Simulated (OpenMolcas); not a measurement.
# Run report: AlO (charge +1), single-point calculation (part 1 of 2)

AlO (oxoaluminum), charge +1, computed with CCSD(T)/STO-3G, RHF (OpenMolcas 26.06).

The geometry is that of the parent species in another charge or spin state. The geometry comes from this level: PBE0-D4/def2-TZVP.

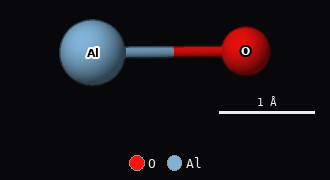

Fig. 1: The structure as given in the input (ball-and-stick view, seen on its broad side). Sticks mark near contacts.

### Input file
```
* AlO CCSD(T)
&GATEWAY
BasLib = $CurrDir
BasisSet
O.STO-3G....
O1 0.000000 0.000000 -0.024920 angstrom
End of Basis
BasisSet
Al.STO-3G....
Al2 0.000000 0.000000 1.594970 angstrom
End of Basis
&SEWARD
&SCF
Charge = 1
Thresholds = 1e-10 1e-07 1e-07 1e-05
PrOrbitals = 1 1
&RASSCF
FileOrb = $Project.ScfOrb
Spin = 1
Nactel = 0 0 0
Inactive = 10
Ras2 = 0
OutOrbitals = Canonical
OrbListing = Nothing
&MOTRA
JobIph
Frozen = 6
&CCSDT
CCT
Triples = 2
Iterations = 80
Accuracy = 1e-08
Extrapolation = 5 4
```

Hardware: 1 thread of Arm Neoverse V1, 24 GiB of memory available, shared host.

Launched with:
```bash
export MOLCAS_MEM=1860
pymolcas job.inp > job.log
```

### The program's output
```
--- Start Module: gateway ---

                                              &GATEWAY

                       available to each process: 1.9 GB of memory, 1 thread

 Basis Set     1 Label: O.STO-3G....
 Basis set is read from library:.
 basistype.tbl is not found

 Basis Set     2 Label: AL.STO-3G....
 Basis set is read from library:.
 basistype.tbl is not found

++    Symmetry information:
      ---------------------

                    Character Table for C1

                             E
                    a        1  x, y, xy, Rz, z, xz, Ry, yz, Rx, I
--

++    Basis set information:
      ----------------------

      Basis set label: O.STO-3G.........

      Electronic valence basis set:
      ------------------
      Associated Effective Charge   8.000000 au
      Associated Actual Charge      8.000000 au
      Nuclear Model: Point charge

      Shell  nPrim  nBasis  Cartesian Spherical Contaminant
         s       6       2        X
         p       3       1        X

      Basis set label: AL.STO-3G.........

      Electronic valence basis set:
      ------------------
      Associated Effective Charge  13.000000 au
      Associated Actual Charge     13.000000 au
      Nuclear Model: Point charge

      Shell  nPrim  nBasis  Cartesian Spherical Contaminant
         s       9       3        X
         p       6       2        X
--

++    Molecular structure info:
      -------------------------

                    ************************************************
                    **** Cartesian Coordinates / bohr, angstrom ****
                    ************************************************

     Center  Label                x              y              z                     x              y              z
        1      O1               0.000000       0.000000      -0.047092              0.000000       0.000000      -0.024920
        2      AL2              0.000000       0.000000       3.014056              0.000000       0.000000       1.594970
--

            Nuclear Potential Energy             33.97417720 au

--- Stop Module: gateway /rc=_RC_ALL_IS_WELL_ ---

--- Start Module: seward ---

                                              &SEWARD

                       available to each process: 1.9 GB of memory, 1 thread

               SEWARD will generate:
                  Multipole Moment integrals up to order  2
                  Kinetic Energy integrals
                  Nuclear Attraction integrals (point charge)
                  One-Electron Hamiltonian integrals
                  Velocity integrals
                  Orbital angular momentum around (  0.0000   0.0000   1.8748 )
                  Velocity quadrupole around (  0.0000   0.0000   1.8748 )
                  Two-Electron Repulsion integrals

                   Integrals are discarded if absolute value <: 1.00E-14
                   Integral cutoff threshold is set to       <: 1.00E-16

            Nuclear Potential Energy             33.97417720 au

      Basis set specifications :
      Symmetry species         a
      Basis functions           14

--- Stop Module: seward /rc=_RC_ALL_IS_WELL_ ---

--- Start Module: scf ---

                                                &SCF

                       available to each process: 1.9 GB of memory, 1 thread

++    Input section:
      --------------

      Header of the integral files:

      Cartesian coordinates in angstrom:
      -----------------------------------------------------
      No.  Label        X            Y            Z
      -----------------------------------------------------
       1   O1         0.00000000   0.00000000  -0.02492000
       2   AL2        0.00000000   0.00000000   1.59497000
      -----------------------------------------------------
      Nuclear repulsion energy =   33.97417720
--

++    Orbital specifications:
      -----------------------

      Symmetry species               1
                                     a
      Frozen orbitals                0
      Aufbau                        10
      Start temperature = 0.500
      End temperature   = 0.010
      Temperature Factor= 0.460
      Deleted orbitals               0
      Total number of orbitals      14
      Number of basis functions     14
--

      Molecular charge                           1.000

++    Optimization specifications:
      ----------------------------

      SCF Algorithm: Conventional
      Minimized density differences are used
      Number of density matrices in core                 5
      Maximum number of NDDO SCF iterations            400
      Maximum number of HF SCF iterations              400
      Threshold for SCF energy change             1.00E-10
      Threshold for density matrix                1.00E-07
      Threshold for Fock matrix                   1.00E-07
      Threshold for linear dependence             1.00E-09
      Threshold at which DIIS is turned on        1.50E-01
      Maximum depth in the DIIS procedure                5
      Maximum depth in the BFGS Hessian update          30
      Threshold at which QNR/C2DIIS is turned on  7.50E-02
      Threshold for Norm(delta) (QNR/C2DIIS)      1.00E-05
      All orbitals punched on: SCFORB
--

      Input vectors read from INPORB
      Orbital file label: *Guess orbitals

++ Convergence information
                                   SCF        iterations: Energy and convergence statistics

Iter     Tot. SCF        One-elec.       Two-elec.     Energy      Max Dij or  Max Fij      DNorm      TNorm      AccCon     Time
         Energy          Energy          Energy        Change      Delta Norm                                                in Sec.
   1  -310.230950211  -496.464743853   152.259616447   0.00E+00    5.96E-02*   7.20E-01*    6.50E+00   5.66E+01   None         0.
   2  -311.775780429  -499.873129089   154.123171465  -1.54E+00*   6.50E-01*   2.07E-01*    2.27E+00   5.65E+01   EDIIS        0.
   3  -311.195934945  -496.143443068   150.973330928   5.80E-01*   2.59E-01*   1.20E-01*    2.79E+00   5.65E+01   EDIIS        0.
   4  -312.307043259  -498.995341764   152.714121310  -1.11E+00*   3.98E-02*   1.92E-02*    9.39E-01   5.64E+01   EDIIS        0.
   5  -312.459576987  -499.732951616   153.299197433  -1.53E-01*   5.37E-01*   1.08E-01*    5.69E-01   5.64E+01   EDIIS        0.
   6  -312.429938271  -498.066202383   151.662086917   2.96E-02*   1.18E-01*   6.49E-02*    8.67E-01   5.64E+01   EDIIS        0.
   7  -312.529843931  -498.997167711   152.493146585  -9.99E-02*   1.22E-01*   2.56E-02*    2.78E-01   5.64E+01   EDIIS        0.
   8  -312.537597820  -498.833539417   152.321764401  -7.75E-03*   5.66E-02*   1.90E-02*    3.82E-02   5.64E+01   EDIIS        0.

       Fermi aufbau procedure completed!
      nOcc=   10

   9  -312.541743908  -498.851423824   152.335502721  -4.15E-03*   5.70E-02*   5.89E-03*    1.41E-02   5.64E+01   c2DIIS       0.
  10  -312.542733841  -498.809128655   152.292217619  -9.90E-04*   3.20E-02*   1.16E-02*    1.12E-03   5.64E+01   QNRc2DIIS    0.
  11  -312.544417915  -498.746689252   152.228094141  -1.68E-03*   7.52E-02*   7.63E-03*    7.37E-04   5.64E+01   QNRc2DIIS    0.
  12  -312.545659533  -498.686466694   152.166629966  -1.24E-03*   1.45E-02*   5.14E-03*    7.62E-04   5.64E+01   QNRc2DIIS    0.
  13  -312.545848857  -498.679608025   152.159581972  -1.89E-04*   1.24E-03*   2.81E-04*    3.62E-04   5.64E+01   QNRc2DIIS    0.
  14  -312.545849539  -498.679919980   152.159893246  -6.82E-07*   1.45E-04*   3.24E-05*    4.17E-04   5.64E+01   QNRc2DIIS    0.
  15  -312.545849551  -498.679870033   152.159843287  -1.16E-08*   5.38E-06    2.94E-06*    4.52E-05   5.64E+01   QNRc2DIIS    0.
  16  -312.545849551  -498.679884416   152.159857670  -5.59E-11    3.60E-06    5.21E-07*    1.27E-04   5.64E+01   QNRc2DIIS    0.
  17  -312.545849551  -498.679878947   152.159852201  -5.12E-12    1.03E-07    3.03E-08     3.33E-05   5.64E+01   QNRc2DIIS    0.

       Convergence after  17 Iterations
--

 *****************************************************************************************************************************
 *                                             SCF/KS-DFT Program, Final results                                             *
 *                                                       Final Results                                                       *
 *****************************************************************************************************************************

::    Total SCF energy                               -312.5458495506
      One-electron energy                            -498.6798789466
      Two-electron energy                             152.1598522010
      Nuclear repulsion energy                         33.9741771951
      Kinetic energy (interpolated)                   308.3219797825
      Virial theorem                                    1.0136995415
      Total spin, S(S+1)                                0.0000000000
      Total spin, S                                     0.0000000000
      Max non-diagonal density matrix element           0.0000001902
      Max non-diagonal Fock matrix element              0.0000000380

      All orbitals with orbital energies smaller than  E(LUMO)+0.5 are printed

++    Molecular orbitals:
      -------------------

      Title: SCF orbitals

      Molecular orbitals for symmetry species 1: a

          Orbital            1         2         3         4         5         6         7         8         9        10
          Energy          -58.1891  -20.5244   -5.1125   -3.3326   -3.3291   -3.3291   -1.4316   -0.6567   -0.6567   -0.6183
          Occ. No.          2.0000    2.0000    2.0000    2.0000    2.0000    2.0000    2.0000    2.0000    2.0000    2.0000

          Orbital           11        12        13
          Energy           -0.1863    0.0346    0.0346
          Occ. No.          0.0000    0.0000    0.0000

--

++    Molecular charges:
      ------------------

      Mulliken charges per centre and basis function type
      ---------------------------------------------------

                O1      AL2
      1s       3.9566  5.4787
      2px      1.8567  2.1433
      2pz      0.5125  2.0522
      2py      1.8567  2.1433
      Total    8.1826 11.8174

      N-E     -0.1826  1.1826

      Total electronic charge=   20.000000

      Total            charge=    1.000000
--

++    Molecular properties:
      ---------------------

      Charge (e):
                      =    1.0000
      Dipole Moment (debye):
      Origin of the operator (angstrom)=    0.0000    0.0000    0.9921
                   X= -5.5232E-15               Y= -7.3999E-15               Z=  4.8757E+00           Total=  4.8757E+00
      Center of Charge (angstrom)
                     X=   -0.00000000               Y=   -0.00000000               Z=    2.00716776
      Quadrupole Moment (debye*angstrom):
      Origin of the operator (angstrom)=    0.0000    0.0000    0.9921
                  XX= -1.0488E+01              XY= -1.1565E-15              XZ= -2.0170E-15              YY= -1.0488E+01
                  YZ= -2.4731E-15              ZZ= -7.2236E+00
      In traceless form (debye*angstrom)
                  XX= -1.6324E+00              XY= -1.7347E-15              XZ= -3.0256E-15              YY= -1.6324E+00
                  YZ= -3.7097E-15              ZZ=  3.2648E+00
--

--- Stop Module: scf /rc=_RC_ALL_IS_WELL_ ---

--- Start Module: rasscf ---

                                              &RASSCF

                       available to each process: 1.9 GB of memory, 1 thread

      Header of the ONEINT file:
      --------------------------

      OrdInt status: non-squared

      Cartesian coordinates in angstrom:
      -----------------------------------------------------
      No.  Label        X            Y            Z
      -----------------------------------------------------
       1   O1         0.00000000   0.00000000  -0.02492000
       2   AL2        0.00000000   0.00000000   1.59497000
      -----------------------------------------------------
      Nuclear repulsion energy =   33.97417720

++    Wave function specifications:
      -----------------------------

      Number of closed shell electrons          20
      Number of electrons in active shells       0
      Max number of holes in RAS1 space          0
      Max nr of electrons in RAS3 space          0
      Number of inactive orbitals               10
      Number of active orbitals                  0
      Number of secondary orbitals               4
      Spin quantum number                      0.0
      State symmetry                             1
--

++    Orbital specifications:
      -----------------------

      Symmetry species                           1
                                                 a
      Frozen orbitals                            0
      Inactive orbitals                         10
      Active orbitals                            0
      RAS1 orbitals                              0
      RAS2 orbitals                              0
      RAS3 orbitals                              0
      Secondary orbitals                         4
      Deleted orbitals                           0
      Number of basis functions                 14
--

++    CI expansion specifications:
      ----------------------------

      Number of CSFs                             1
      Number of spin combinations                1
      Number of determinants                     1
      Number of root(s) required                 1
      Root chosen for geometry opt.              1
      CI root used                               1

      highest root included in the CI            1
      max. size of the explicit Hamiltonian      1
--

++    Optimization specifications:
      ----------------------------

      RASSCF algorithm: Conventional
      Maximum number of macro iterations       200
      Maximum number of SX iterations          100
      Threshold for RASSCF energy            1.000E-08
      Threshold for max MO rotation          1.000E-01
      Threshold for max BLB element          1.000E-04
      Level shift parameter                  5.000E-01
      Make Quasi-Newton update
--

      The MO-coefficients are taken from the file:
      job.ScfOrb
      Title: SCF orbitals

      Total molecular charge    1.00
```

Run time: the OpenMolcas run behind this (2 atoms in its input) took 2.3 s on one thread of Arm Neoverse V1. The machine was shared, so the time is rough.
